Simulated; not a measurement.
# Infrared spectrum of NaF from first principles

A single layer of NaF with a square cell, 2.4 Å from its lowest to its highest nuclei; a = 3.192 Å in the plane. Zone-centre modes computed with PBEsol by linear response (a plane-wave cutoff of 420 eV and 8 × 8 × 1 k-points). Each line is drawn with a width of 8 cm⁻¹, chosen for the plot; the lines are those of transverse modes.

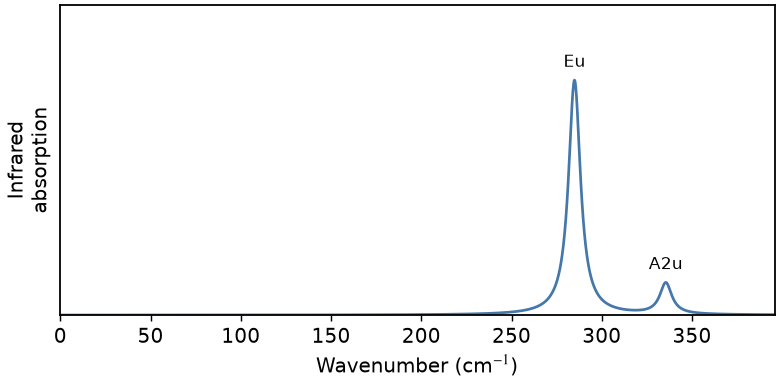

Of the 12 modes at the zone centre three are acoustic. The other 9 lie at six frequencies. In the infrared spectrum the Eu mode at 284.9 cm⁻¹ stands out.

```
frequency (cm⁻¹)  modes  symmetry  infrared (strongest = 100)
           102.6      2        Eg                           0
           185.9      1       A1g                           0
           266.8      1       A1g                           0
           284.9      2        Eu                         100
           290.8      2        Eg                           0
           335.5      1       A2u                          13
```

Run time: 31 s on 8 threads of Arm Neoverse N1, shared host (DFPT phonons, PBEsol, NaF, 4 atoms, k-mesh 8×8×1, cutoff 420 eV).
